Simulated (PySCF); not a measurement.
ClH6OSi3 (SMILES [SiH3]O[Si]([SiH3])Cl) (doublet)

```xyz
11

Si   -0.3081   -1.1101   -0.1123
Si   -2.2101   -0.3791    1.0734
O     0.8839    0.0240    0.0588
Si    2.2759    0.6908   -0.5785
Cl   -0.8357   -1.2069   -2.1341
H    -2.6497    0.9657    0.5884
H    -3.2985   -1.3778    0.8564
H    -1.8769   -0.3067    2.5276
H     2.3527    2.1086   -0.1301
H     3.4602   -0.0614   -0.0714
H     2.2391    0.6246   -2.0680
```

Geometry: PBE0-D3(BJ)/def2-SVP.

Level of theory: PySCF 2.14.0, density-fitted response routines, UKS B3LYP, IGLO-III on Cl O Si, pcH-1 on H, non-relativistic, mean-field spin-orbit, GIAO.

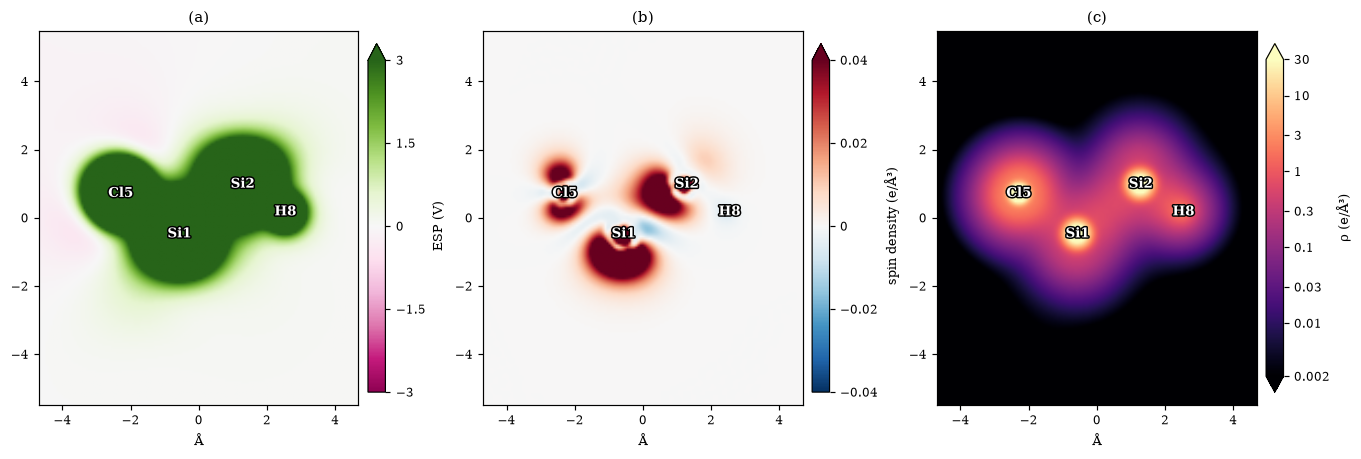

Figure 1. (a) electrostatic potential; (b) spin density (α minus β); (c) electron density on the plane of atoms Si1, Si2 and H8.

Interpret the plot.

Answer. Atoms in the plane: Si, Cl and H. Si–Cl (2.09 Å): the density is about 0.81 e/Å³ at the midpoint. Si–Si (2.36 Å): ρ at the midpoint is about 0.6 e/Å³. Si–H (1.49 Å): ρ at the midpoint is about 0.79 e/Å³. The unpaired spin (1 electron) lies mostly on Si1 (about 0.6), Si2 (about 0.1), Cl5 (about 0.1) and O3 (about 0.1), in electrons by Hirshfeld's partition. In this plane, outside the dense part of the molecule, the potential is most negative (−0.4 V) near Cl5.

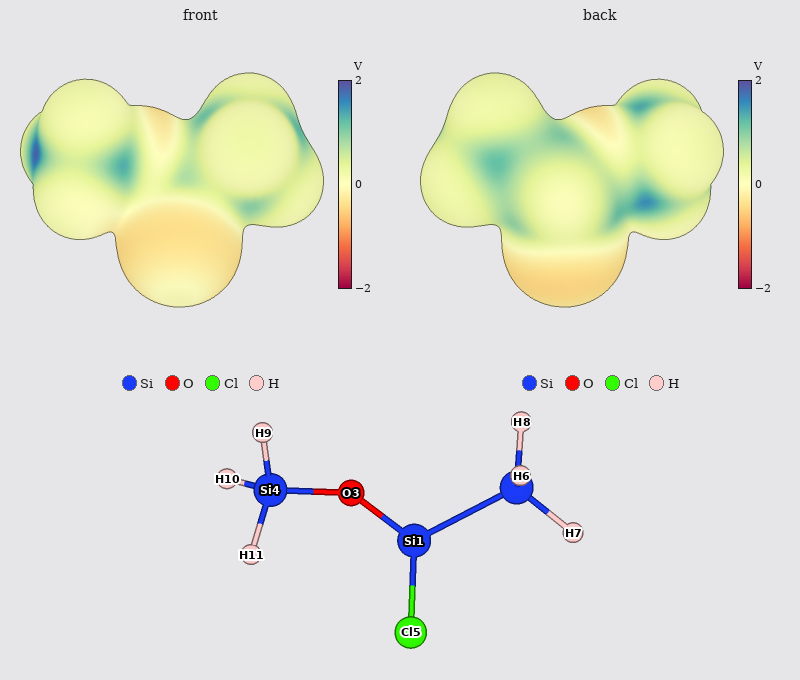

Figure 2. The molecular electrostatic potential painted on the density surface at 0.002 e/bohr³, seen from the front and from behind; the colour scale runs from red (negative) to blue (positive). The bare structure is drawn below in the same view.

Which sites attract a positive test charge, and which a negative one?

Answer. A positive charge is drawn to the negative regions and a negative charge to the positive ones. The most negative region (about −0.5 V) lies over Cl5, the most positive (about +1.6 V) over Si4.

The PySCF run behind this (11 atoms in its input) needed 70 s on one thread of Arm Neoverse V2, with a peak memory of 0.92 GiB. The host was shared with other jobs, which can slow a run.
